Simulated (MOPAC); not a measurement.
# Frequency calculation of CH$_{2}$NOSi

System: CH$_{2}$NOSi, multiplicity 2, SMILES O=C=N[SiH2].
Method: PM3, unrestricted (MOPAC 23.2.5).

The geometry was optimised with PM3.

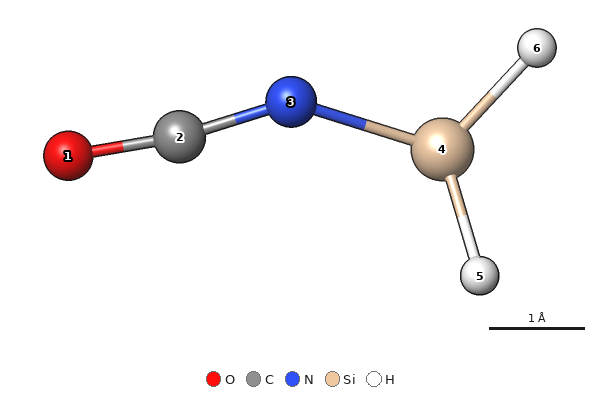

Figure 1. The structure as given in the input (ball-and-stick view, seen on its broad side; atoms are numbered from 1 in the order of the input).

Input (input.mop)
```
UHF THERMO(298,398,100) FORCE PM3 AUX(PRECISION=6) THREADS=1
CH2NOSi

O 1.190558 1 -2.085228 1 1.426498 1
C 0.631533 1 -1.169078 1 0.919191 1
N 0.042443 1 -0.141939 1 0.561338 1
Si -0.656410 1 0.560577 1 -0.853917 1
H 0.312687 1 0.758297 1 -1.971356 1
H -1.402401 1 1.806075 1 -0.511150 1
```

Launched with:
```bash
mopac input.mop
```

The program's output
```
MOPAC v23.2.5
PM3 CALCULATION RESULTS

 *  PM3        - The PM3 Hamiltonian to be used
 *  UHF        - UNRESTRICTED HARTREE-FOCK CALCULATION
 *  FORCE      - FORCE CALCULATION SPECIFIED
 *  THREADS=1  - MULTI-THREADING NOT USED
 *  AUX        - OUTPUT AUXILIARY INFORMATION
 *  THERMO     - THERMODYNAMIC QUANTITIES TO BE CALCULATED
UHF THERMO(298,398,100) FORCE PM3 AUX(PRECISION=6) THREADS=1
 CH2NOSi

   ATOM   CHEMICAL          X               Y               Z
  NUMBER   SYMBOL      (ANGSTROMS)     (ANGSTROMS)     (ANGSTROMS)

     1       O          1.19055800  *  -2.08522800  *   1.42649800  *
     2       C          0.63153300  *  -1.16907800  *   0.91919100  *
     3       N          0.04244300  *  -0.14193900  *   0.56133800  *
     4      Si         -0.65641000  *   0.56057700  *  -0.85391700  *
     5       H          0.31268700  *   0.75829700  *  -1.97135600  *
     6       H         -1.40240100  *   1.80607500  *  -0.51115000  *

          CARTESIAN COORDINATES

    NO.       ATOM           X           Y           Z

     1         O          1.1906     -2.0852      1.4265
     2         C          0.6315     -1.1691      0.9192
     3         N          0.0424     -0.1419      0.5613
     4        Si         -0.6564      0.5606     -0.8539
     5         H          0.3127      0.7583     -1.9714
     6         H         -1.4024      1.8061     -0.5111

           Empirical Formula: C H2 N O Si  =     6 atoms

      MOLECULAR POINT GROUP   :   C1

          UHF CALCULATION, NO. OF ALPHA ELECTRONS =   11
                           NO. OF BETA  ELECTRONS =   10

          HEAT OF FORMATION =      -8.744855 KCALS/MOLE

          CARTESIAN COORDINATE DERIVATIVES

   NUMBER  ATOM         X            Y            Z

     1       O      0.067216     0.030160     0.023352
     2       C     -0.042686    -0.031057    -0.023139
     3       N     -0.008933    -0.023792    -0.019323
     4      Si     -0.016943     0.031255     0.013445
     5       H      0.005827    -0.004703    -0.002495
     6       H     -0.004481    -0.001864     0.008159

 DIPOLE           X         Y         Z       TOTAL
 POINT-CHG.     2.517    -1.098    -0.711     2.837
 HYBRID        -0.676     0.462     1.052     1.333
 SUM            1.841    -0.636     0.341     1.977

          GRADIENT NORM =   0.10914

          MOLECULAR WEIGHT =   72.12

          ROTATIONAL CONSTANTS IN CM(-1)

          A =    2.27424744   B =    0.08936942   C =    0.08692090

           PRINCIPAL MOMENTS OF INERTIA IN UNITS OF 10**(-40)*GRAM-CM**2

          A =       12.3086   B =      313.2252   C =      322.0486

          ORIENTATION OF MOLECULE IN FORCE CALCULATION

    NO.       ATOM         X         Y         Z

     1          O      -2.3066    0.2609    0.0184
     2          C      -1.1195    0.2609    0.0184
     3          N       0.1036    0.4461    0.0184
     4         Si       1.5796   -0.4485   -0.0581
     5          H       1.7534   -1.4233    1.0584
     6          H       2.7457    0.4698   -0.2078

    FIRST DERIVATIVES WILL BE USED IN THE CALCULATION OF SECOND DERIVATIVES

          ESTIMATED TIME TO COMPLETE CALCULATION =        0.28 SECONDS

    FOR POINT-GROUP C1   THERE ARE   1 UNIQUE SYMMETRY FUNCTIONS.

 STEP:   1 TIME =     0.01 SECS, INTEGRAL =      0.01 TIME LEFT: 172799.98
 STEP:   2 TIME =     0.01 SECS, INTEGRAL =      0.02 TIME LEFT: 172799.98
 STEP:   3 TIME =     0.01 SECS, INTEGRAL =      0.02 TIME LEFT: 172799.97
 STEP:   4 TIME =     0.01 SECS, INTEGRAL =      0.03 TIME LEFT: 172799.96
 STEP:   5 TIME =     0.00 SECS, INTEGRAL =      0.04 TIME LEFT: 172799.96
 STEP:   6 TIME =     0.00 SECS, INTEGRAL =      0.04 TIME LEFT: 172799.95
 STEP:   7 TIME =     0.01 SECS, INTEGRAL =      0.05 TIME LEFT: 172799.95
 STEP:   8 TIME =     0.01 SECS, INTEGRAL =      0.05 TIME LEFT: 172799.94
 STEP:   9 TIME =     0.01 SECS, INTEGRAL =      0.06 TIME LEFT: 172799.93
 STEP:  10 TIME =     0.01 SECS, INTEGRAL =      0.07 TIME LEFT: 172799.92
 STEP:  11 TIME =     0.01 SECS, INTEGRAL =      0.08 TIME LEFT: 172799.91
 STEP:  12 TIME =     0.00 SECS, INTEGRAL =      0.08 TIME LEFT: 172799.91
 STEP:  13 TIME =     0.00 SECS, INTEGRAL =      0.09 TIME LEFT: 172799.91
 STEP:  14 TIME =     0.00 SECS, INTEGRAL =      0.09 TIME LEFT: 172799.90
 STEP:  15 TIME =     0.00 SECS, INTEGRAL =      0.09 TIME LEFT: 172799.90
 STEP:  16 TIME =     0.00 SECS, INTEGRAL =      0.10 TIME LEFT: 172799.89
 STEP:  17 TIME =     0.01 SECS, INTEGRAL =      0.11 TIME LEFT: 172799.89
 STEP:  18 TIME =     0.00 SECS, INTEGRAL =      0.11 TIME LEFT: 172799.88

(To convert to Hartree/Bohr^2, multiply by (10^(-21) x N x a0^2)/(4.184 x 627.51) =  0.0642)

           FORCE MATRIX IN MILLIDYNES/ANGSTROM

                  O  1       C  2       N  3      Si  4       H  5       H  6
 ------------------------------------------------------------------------------
     O    1  16.336230
     C    2  14.305599  26.421378
     N    3   2.317550  11.315688  16.686126
    Si    4   0.218315   0.967952   4.110137   6.581933
     H    5   0.038921   0.098832   0.247350   1.964289   2.093793
     H    6   0.025346   0.098511   0.198756   1.989763   0.179908   2.118057

          HEAT OF FORMATION =      -8.744855 KCALS/MOLE

          ZERO POINT ENERGY      16.513 KCAL/MOL

           NORMAL COORDINATE ANALYSIS (Total motion = 1 Angstrom)

   Root No.       1         2         3         4         5         6         7         8

                 1 A       2 A       3 A       4 A       5 A       6 A       7 A       8 A

                 105.5     138.6     437.5     499.4     600.1     615.1     743.8     847.9

   x  O    1    0.0117    0.0617   -0.0074   -0.0761    0.0063    0.0306   -0.1013    0.0083
   y  O    1   -0.0293   -0.1233   -0.0089   -0.1391    0.0022    0.0010    0.0165   -0.0013
   z  O    1    0.0510   -0.0312   -0.2138    0.0107   -0.0016    0.0016    0.0003    0.0007
   x  C    2    0.0106    0.0577   -0.0069   -0.0580    0.0054    0.0224   -0.0785    0.0050
   y  C    2    0.0079    0.0505    0.0279    0.3724   -0.0064   -0.0012   -0.0642    0.0058
   z  C    2   -0.0119    0.0104    0.5176   -0.0225    0.0067   -0.0041   -0.0004   -0.0021
   x  N    3    0.0085    0.0460   -0.0017   -0.0072    0.0023    0.0171   -0.0512    0.0032
   y  N    3    0.0415    0.1860   -0.0088   -0.0797   -0.0016    0.0159    0.1823   -0.0198
   z  N    3   -0.0997    0.0615   -0.1655    0.0067    0.0278   -0.0170    0.0023   -0.0057
   x Si    4   -0.0084   -0.0807    0.0080    0.0678    0.0025   -0.0357    0.1024   -0.0331
   y Si    4    0.0017   -0.0377   -0.0023   -0.0444   -0.0149   -0.0217   -0.0725    0.0143
   z Si    4    0.0163   -0.0113   -0.0174   -0.0032   -0.0405    0.0075   -0.0062   -0.0074
   x  H    5   -0.2573   -0.1032   -0.0040    0.1524   -0.2191    0.3351    0.3283    0.4365
   y  H    5   -0.2327    0.0614   -0.0201   -0.0049    0.3535   -0.0200   -0.0098    0.1175
   z  H    5   -0.1497    0.0784   -0.0317    0.0205    0.3413   -0.0613    0.0072    0.0195
   x  H    6    0.0598    0.0457    0.0041   -0.0414   -0.0472   -0.3323    0.0727    0.2484
   y  H    6   -0.0217   -0.2392    0.0143    0.1202    0.1271    0.4029    0.0006   -0.2904
   z  H    6    0.4128   -0.2469    0.0422    0.0763    0.3476    0.1110    0.1340    0.2795

   Root No.       9        10        11        12

                 9 A      10 A      11 A      12 A

                1481.3    1895.7    1910.0    2276.3

   x  O    1   -0.3322    0.0009    0.0030   -0.2052
   y  O    1   -0.0029    0.0000    0.0001    0.0033
   z  O    1   -0.0001    0.0000    0.0000   -0.0001
   x  C    2    0.0286   -0.0024   -0.0054    0.4987
   y  C    2   -0.0528   -0.0002   -0.0005    0.0147
   z  C    2   -0.0005   -0.0002   -0.0001    0.0005
   x  N    3    0.4531    0.0013   -0.0000   -0.1967
   y  N    3   -0.0099    0.0013   -0.0002   -0.0055
   z  N    3   -0.0020   -0.0010   -0.0003   -0.0013
   x Si    4   -0.0467    0.0038   -0.0203   -0.0002
   y Si    4    0.0264    0.0217   -0.0087   -0.0052
   z Si    4    0.0009   -0.0189   -0.0035   -0.0006
   x  H    5   -0.0335    0.0934    0.0214    0.0253
   y  H    5    0.0301   -0.4756   -0.1777   -0.0376
   z  H    5    0.0080    0.5244    0.1858    0.0257
   x  H    6   -0.0304   -0.2049    0.5619    0.0278
   y  H    6    0.0458   -0.1449    0.4269    0.0310
   z  H    6    0.0036    0.0177   -0.0852    0.0024

           MASS-WEIGHTED COORDINATE ANALYSIS (NORMAL COORDINATES)

   Root No.       1         2         3         4         5         6         7         8

                 1 A       2 A       3 A       4 A       5 A       6 A       7 A       8 A

                 105.5     138.6     437.5     499.4     600.1     615.1     743.8     847.9

   x  O    1    0.0630    0.2142   -0.0142   -0.1949    0.0359    0.1753   -0.3462    0.0482
   y  O    1   -0.1572   -0.4280   -0.0171   -0.3563    0.0123    0.0058    0.0565   -0.0073
   z  O    1    0.2739   -0.1084   -0.4095    0.0273   -0.0092    0.0091    0.0009    0.0043
   x  C    2    0.0494    0.1736   -0.0114   -0.1288    0.0264    0.1111   -0.2325    0.0249
   y  C    2    0.0369    0.1519    0.0464    0.8267   -0.0314   -0.0057   -0.1902    0.0293
   z  C    2   -0.0554    0.0313    0.8591   -0.0500    0.0331   -0.0202   -0.0012   -0.0105
   x  N    3    0.0425    0.1494   -0.0030   -0.0174    0.0121    0.0916   -0.1636    0.0175
   y  N    3    0.2087    0.6042   -0.0157   -0.1911   -0.0086    0.0850    0.5828   -0.1074
   z  N    3   -0.5009    0.1999   -0.2967    0.0160    0.1475   -0.0908    0.0074   -0.0308
   x Si    4   -0.0594   -0.3713    0.0203    0.2301    0.0189   -0.2705    0.4638   -0.2534
   y Si    4    0.0120   -0.1736   -0.0058   -0.1508   -0.1122   -0.1649   -0.3284    0.1097
   z Si    4    0.1160   -0.0520   -0.0442   -0.0110   -0.3046    0.0570   -0.0281   -0.0568
   x  H    5   -0.3467   -0.0900   -0.0019    0.0980   -0.3117    0.4815    0.2816    0.6337
   y  H    5   -0.3136    0.0535   -0.0097   -0.0031    0.5031   -0.0288   -0.0084    0.1705
   z  H    5   -0.2017    0.0683   -0.0153    0.0132    0.4857   -0.0881    0.0062    0.0283
   x  H    6    0.0806    0.0398    0.0020   -0.0266   -0.0672   -0.4774    0.0624    0.3606
   y  H    6   -0.0292   -0.2085    0.0069    0.0773    0.1808    0.5789    0.0005   -0.4215
   z  H    6    0.5563   -0.2152    0.0203    0.0491    0.4946    0.1594    0.1149    0.4057

   Root No.       9        10        11        12

                 9 A      10 A      11 A      12 A

                1481.3    1895.7    1910.0    2276.3

   x  O    1   -0.6083    0.0045    0.0158   -0.3999
   y  O    1   -0.0053    0.0001    0.0004    0.0065
   z  O    1   -0.0003    0.0002    0.0002   -0.0001
   x  C    2    0.0454   -0.0106   -0.0245    0.8423
   y  C    2   -0.0837   -0.0008   -0.0023    0.0249
   z  C    2   -0.0007   -0.0008   -0.0004    0.0008
   x  N    3    0.7763    0.0065   -0.0001   -0.3587
   y  N    3   -0.0170    0.0061   -0.0010   -0.0100
   z  N    3   -0.0035   -0.0047   -0.0013   -0.0023
   x Si    4   -0.1132    0.0263   -0.1402   -0.0006
   y Si    4    0.0641    0.1483   -0.0598   -0.0135
   z Si    4    0.0021   -0.1292   -0.0239   -0.0014
   x  H    5   -0.0154    0.1208    0.0280    0.0124
   y  H    5    0.0138   -0.6156   -0.2320   -0.0184
   z  H    5    0.0037    0.6788    0.2427    0.0126
   x  H    6   -0.0140   -0.2653    0.7339    0.0136
   y  H    6    0.0211   -0.1876    0.5576    0.0152
   z  H    6    0.0016    0.0229   -0.1113    0.0012

          DESCRIPTION OF VIBRATIONS

 VIBRATION          1    1A          ATOM PAIR     ENERGY CONTRIBUTION    RADIAL
 FREQUENCY           105.49         Si4 -- H 5         +36.5% (273.0%)      1.2%
 TRANSITION DIPOLE   0.1959         Si4 -- H 6         +34.9% (266.9%)      0.7%
 TRAVEL (Ang.)       0.6363         N 3 -- Si4          +9.6% (139.6%)      0.0%
 REDUCED MASS        1.5789         C 2 -- N 3          +7.7% (125.1%)      0.2%
 EFFECTIVE MASS     13.9681
 FORCE CONSTANT      0.0104

 VIBRATION          2    2A          ATOM PAIR     ENERGY CONTRIBUTION    RADIAL
 FREQUENCY           138.61         C 2 -- Si4         +30.3% (299.2%)     47.6%
 TRANSITION DIPOLE   0.3736         N 3 -- Si4         +22.5% (257.8%)      0.1%
 TRAVEL (Ang.)       0.3345         C 2 -- N 3         +19.5% (239.9%)      0.8%
 REDUCED MASS        4.3480         O 1 -- C 2         +15.7% (215.5%)      0.5%
 EFFECTIVE MASS     46.7244
 FORCE CONSTANT      0.0492

 VIBRATION          3    3A          ATOM PAIR     ENERGY CONTRIBUTION    RADIAL
 FREQUENCY           437.54         O 1 -- C 2         +39.6% ( 91.1%)      0.0%
 TRANSITION DIPOLE   1.9788         C 2 -- N 3         +33.0% ( 83.1%)      0.0%
 TRAVEL (Ang.)       0.1469         C 2 -- Si4         +26.7% ( 74.8%)      0.6%
 REDUCED MASS        7.1454         N 3 -- Si4          +0.6% ( 11.5%)      0.0%
 EFFECTIVE MASS     12.8495
 FORCE CONSTANT      0.8060

 VIBRATION          4    4A          ATOM PAIR     ENERGY CONTRIBUTION    RADIAL
 FREQUENCY           499.38         C 2 -- Si4         +31.3% ( 94.5%)     32.5%
 TRANSITION DIPOLE   1.2742         C 2 -- N 3         +30.7% ( 93.6%)      0.2%
 TRAVEL (Ang.)       0.1436         O 1 -- C 2         +28.1% ( 89.5%)      0.3%
 REDUCED MASS        6.5480         Si4 -- H 6          +4.1% ( 34.1%)      3.6%
 EFFECTIVE MASS     14.0895
 FORCE CONSTANT      0.9621

 VIBRATION          5    5A          ATOM PAIR     ENERGY CONTRIBUTION    RADIAL
 FREQUENCY           600.05         Si4 -- H 5         +63.3% ( 74.3%)      2.0%
 TRANSITION DIPOLE   0.6426         Si4 -- H 6         +28.4% ( 49.8%)      0.1%
 TRAVEL (Ang.)       0.3879         C 2 -- Si4          +3.7% ( 17.8%)      0.4%
 REDUCED MASS        0.7470         N 3 -- Si4          +3.2% ( 16.8%)      2.9%
 EFFECTIVE MASS      2.5508
 FORCE CONSTANT      0.1585

 VIBRATION          6    6A          ATOM PAIR     ENERGY CONTRIBUTION    RADIAL
 FREQUENCY           615.13         Si4 -- H 6         +44.3% ( 84.9%)     13.5%
 TRANSITION DIPOLE   0.6709         Si4 -- H 5         +25.8% ( 64.8%)      2.0%
 TRAVEL (Ang.)       0.3865         C 2 -- Si4         +12.2% ( 44.6%)     61.8%
 REDUCED MASS        0.7339         N 3 -- Si4          +7.4% ( 34.8%)     16.1%
 EFFECTIVE MASS      3.9129
 FORCE CONSTANT      0.1636

 VIBRATION          7    7A          ATOM PAIR     ENERGY CONTRIBUTION    RADIAL
 FREQUENCY           743.81         N 3 -- Si4         +29.8% ( 87.7%)     83.2%
 TRANSITION DIPOLE   1.3383         C 2 -- Si4         +23.7% ( 78.2%)     99.6%
 TRAVEL (Ang.)       0.1324         C 2 -- N 3         +20.1% ( 71.9%)      5.6%
 REDUCED MASS        5.1710         O 1 -- C 2         +10.7% ( 52.5%)     17.5%
 EFFECTIVE MASS     17.6207
 FORCE CONSTANT      1.6856

 VIBRATION          8    8A          ATOM PAIR     ENERGY CONTRIBUTION    RADIAL
 FREQUENCY           847.91         Si4 -- H 6         +45.2% ( 60.9%)      1.3%
 TRANSITION DIPOLE   0.6385         Si4 -- H 5         +40.7% ( 57.8%)      2.0%
 TRAVEL (Ang.)       0.3664         N 3 -- Si4          +7.5% ( 24.8%)     96.9%
 REDUCED MASS        0.5923         C 2 -- Si4          +5.1% ( 20.5%)     96.5%
 EFFECTIVE MASS      2.7723
 FORCE CONSTANT      0.2509

 VIBRATION          9    9A          ATOM PAIR     ENERGY CONTRIBUTION    RADIAL
 FREQUENCY          1481.35         N 3 -- Si4         +40.0% ( 76.3%)     80.7%
 TRANSITION DIPOLE   1.8002         C 2 -- N 3         +35.7% ( 72.1%)     99.6%
 TRAVEL (Ang.)       0.0790         O 1 -- C 2         +23.5% ( 58.5%)     98.6%
 REDUCED MASS        7.2908         C 2 -- Si4          +0.5% (  8.3%)     77.6%
 EFFECTIVE MASS     14.9034
 FORCE CONSTANT      9.4262

 VIBRATION         10   10A          ATOM PAIR     ENERGY CONTRIBUTION    RADIAL
 FREQUENCY          1895.67         Si4 -- H 5         +87.7% ( 94.4%)     99.7%
 TRANSITION DIPOLE   0.2064         Si4 -- H 6         +11.8% ( 34.7%)     91.6%
 TRAVEL (Ang.)       0.2121         C 2 -- Si4          +0.2% (  4.8%)      0.0%
 REDUCED MASS        0.7905         N 3 -- Si4          +0.2% (  4.7%)      7.3%
 EFFECTIVE MASS      1.3906
 FORCE CONSTANT      1.6737

 VIBRATION         11   11A          ATOM PAIR     ENERGY CONTRIBUTION    RADIAL
 FREQUENCY          1910.00         Si4 -- H 6         +88.5% ( 93.8%)     99.7%
 TRANSITION DIPOLE   0.3120         Si4 -- H 5         +11.0% ( 33.0%)     85.2%
 TRAVEL (Ang.)       0.2131         C 2 -- Si4          +0.2% (  4.4%)     54.1%
 REDUCED MASS        0.7775         N 3 -- Si4          +0.2% (  3.9%)     33.0%
 EFFECTIVE MASS      1.2511
 FORCE CONSTANT      1.6712

 VIBRATION         12   12A          ATOM PAIR     ENERGY CONTRIBUTION    RADIAL
 FREQUENCY          2276.30         O 1 -- C 2         +38.0% ( 88.9%)    100.0%
 TRANSITION DIPOLE  13.1048         C 2 -- N 3         +35.1% ( 85.5%)     98.5%
 TRAVEL (Ang.)       0.0665         C 2 -- Si4         +24.5% ( 71.5%)     91.0%
 REDUCED MASS        6.6966         N 3 -- Si4          +2.4% ( 22.4%)     73.8%
 EFFECTIVE MASS     12.8553
 FORCE CONSTANT     20.4437

      SYMMETRY NUMBER FOR POINT-GROUP C1  =  1

          SYSTEM IS A GROUND STATE

 CH2NOSi

          MOLECULE IS NOT LINEAR

          THERE ARE 12 GENUINE VIBRATIONS IN THIS SYSTEM
          THIS THERMODYNAMICS CALCULATION IS LIMITED TO
          MOLECULES WHICH HAVE NO INTERNAL ROTATIONS

                    CALCULATED THERMODYNAMIC PROPERTIES
                                          *
   TEMP. (K)   PARTITION FUNCTION   H.O.F.    ENTHALPY  HEAT CAPACITY ENTROPY
                                   KCAL/MOL   CAL/MOLE    CAL/K/MOL  CAL/K/MOL

 298.00  VIB.     0.7496D+01                  1484.1875     9.9680     8.9833
         ROT.     0.3975D+05                   888.2803     2.9808    24.0260
         INT.     0.2979D+06                  2372.4678    12.9488    33.0093
         TRA.     0.5921D+27                  1480.4672     4.9680    38.7415
         TOT.                       -8.745    3852.9350    17.9168    71.7508

 298.00  VIB.     0.7496D+01                  1484.1875     9.9680     8.9833
         ROT.     0.3975D+05                   888.2803     2.9808    24.0260
         INT.     0.2979D+06                  2372.4678    12.9488    33.0093
         TRA.     0.5921D+27                  1480.4672     4.9680    38.7415
         TOT.                       -8.745    3852.9350    17.9168    71.7508

 398.00  VIB.     0.1730D+02                  2605.1441    12.3375    12.2104
         ROT.     0.6135D+05                  1186.3609     2.9808    24.8885
         INT.     0.1061D+07                  3791.5050    15.3183    37.0989
         TRA.     0.9139D+27                  1977.2682     4.9680    40.1790
         TOT.                       -6.829    5768.7732    20.2863    77.2779

   *: NOTE: HEATS OF FORMATION ARE RELATIVE TO THE
            ELEMENTS IN THEIR STANDARD STATE AT 298K
              (=  Standard Enthalpy of Formation).

            Hvib:  Zero-point energy is not included.
                   frequencies of less than zero cm-1 are not included.
            Hrot = (3/2)RT
            Htra = (3/2)RT + pV = (5/2)RT

            Heat capacity is Cp, not Cv

           FORCE CONSTANT IN CARTESIAN COORDINATES (Millidynes/A)

    ATOM   CHEMICAL       X               Y               Z
   NUMBER   SYMBOL  FORCE CONSTANT  FORCE CONSTANT  FORCE CONSTANT

      1       O       16.327090        0.355237        0.313403
      2       C       26.345593        1.493091        1.009522
      3       N       16.570708        1.789676        0.260899
      4      Si        5.151297        3.166259        1.656327
      5       H        0.306465        0.995130        1.164641
      6       H        1.426815        0.909712        0.164753

 *                    *
 * JOB ENDED NORMALLY *
 *                    *

 TOTAL JOB TIME:             0.14 SECONDS

 == MOPAC DONE ==
```

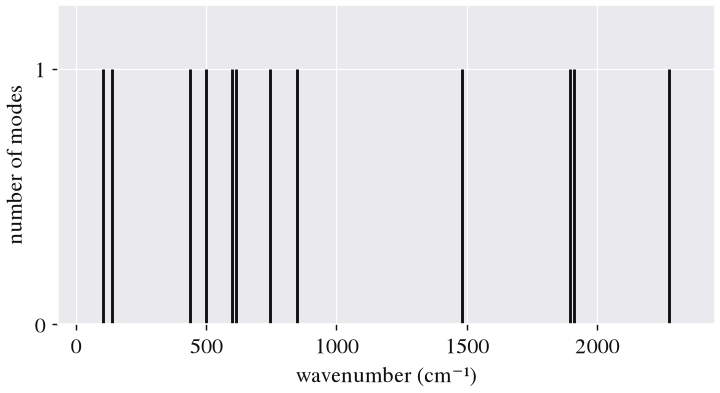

Figure 2. Harmonic vibrational wavenumbers from the force constants; neighbouring modes closer than 10 cm⁻¹ are counted in one stick. 12 modes from 105 to 2276 cm⁻¹, none imaginary.

Results in brief

```csv
quantity,value
outcome,converged
heat of formation,−8.74 kcal/mol
basis functions,18
zero-point energy,0.026316 hartree
"wavenumbers, lowest and highest",105 and 2276 cm⁻¹
hardware,"1 thread of Intel Xeon (Granite Rapids), 64 GiB of memory available, shared host"
peak memory,0.07 GiB
```

Notes

MOPAC's energies along a path are heats of formation.
